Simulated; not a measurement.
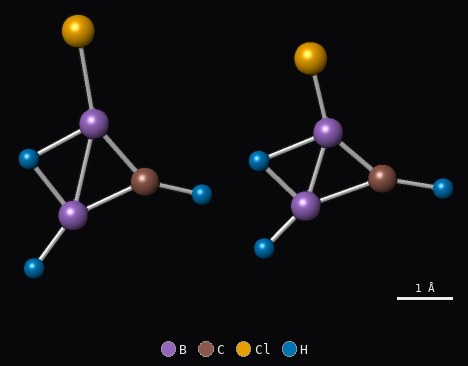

Two geometries of CH3B2Cl, drawn at one scale. One is the start of a relaxation, the other its converged end. The picture is a ball-and-stick view, seen at a tilt.

Method: RKS PBE-D4/def2-SVP. (force threshold 0.03 eV/Å; at most 250 steps)

Which geometry has the lower energy?

The left one is the relaxed one. The energy falls by 4.652 eV in 5 accepted moves (6 points after the start). The largest force component goes from 19 to 0.028 eV/Å. The line search rejected the trial step at point 4 of the run, counted from 0. The Cl atom moves most after the best rigid fit: 0.51 Å. Largest moves by element: Cl 0.51 Å, H 0.38 Å, B 0.18 Å, C 0.09 Å. Near-neighbour distances that change, for instance: B–Cl 1.426 → 1.755 Å, B–B 1.415 → 1.739 Å, B–H 1.220 → 1.349 Å, B–H 1.086 → 1.207 Å. Bond angles that change, for instance: H–B–H 89.9° → 105.8°, C–B–H 117.7° → 103.1°, B–H–B 65.8° → 79.8°. The run took 6 s on 2 threads of Intel Xeon Platinum 8488C, on a shared host.
